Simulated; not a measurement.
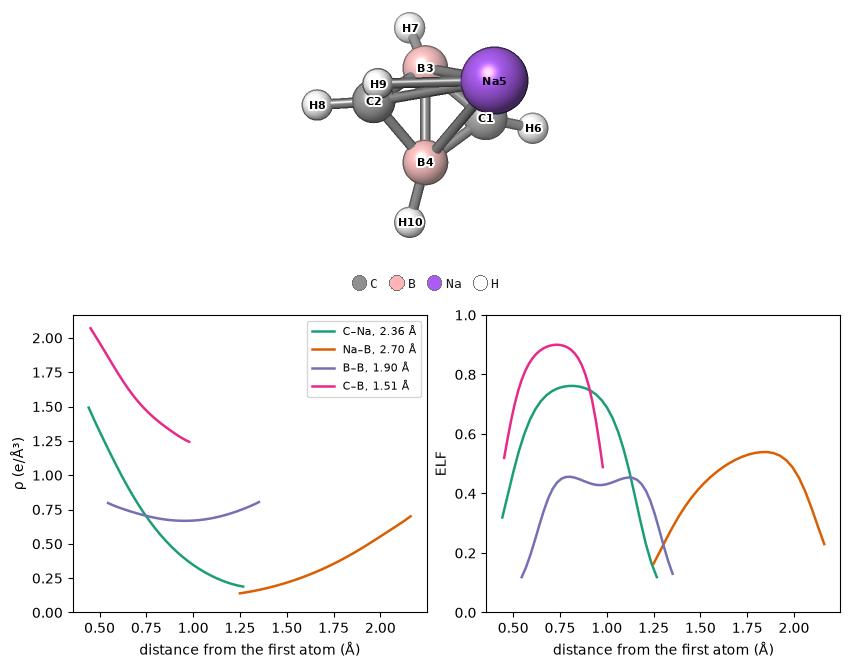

*C$_{2}$H$_{5}$B$_{2}$Na. Total electron density and ELF along straight lines between neighbouring atoms. The curves leave out the atomic cores. The structure is drawn too.*

Geometry: B3LYP-D3(BJ)/def2-SVP.

Level of theory: isolated molecule in a Gaussian basis; Kohn-Sham density functional theory, functional PBE0.

```xyz
10

C    -1.0155   -0.3968   -1.0742
C     0.1453    1.6317   -0.5817
B    -0.5081    0.3370    0.1386
B     0.1113    0.4175   -1.6524
Na   -2.3530    1.5074   -1.4508
H    -1.4150   -1.3972   -1.2574
H    -0.2878   -0.0602    1.2634
H     1.1142    2.0180   -0.2292
H    -0.4851    2.5257   -0.7595
H     0.9892    0.1057   -2.4293
```

**Compare the contacts.**

C–Na (2.36 Å): ρ at the midpoint is about 0.22 e/Å³; the ELF peaks at about 0.75 in the valence shell of C, 0.8 Å from its nucleus, and is about 0.30 at the midpoint.
Na–B (2.70 Å): ρ at the midpoint is about 0.16 e/Å³; the ELF peaks at about 0.55 in the valence shell of B, 0.8 Å from its nucleus, and is about 0.30 at the midpoint.
B–B (1.90 Å): ρ is about 0.67 e/Å³ halfway; the ELF is about 0.45 at the midpoint.
C–B (1.51 Å): the density is about 1.5 e/Å³ at the midpoint; the ELF peaks at about 0.90 between the atoms; a covalent bond.

Cost: the run behind this (10 atoms in its input) took 9.3 s (wall time) on 2 threads of Arm Neoverse V1. The command was `dft run input.yaml --threads 2 --pin off --max-ram 4350MiB --events-out events.jsonl --progress --plain --runs-dir runs`. The host was shared, so the time is rough. The program was a development build.
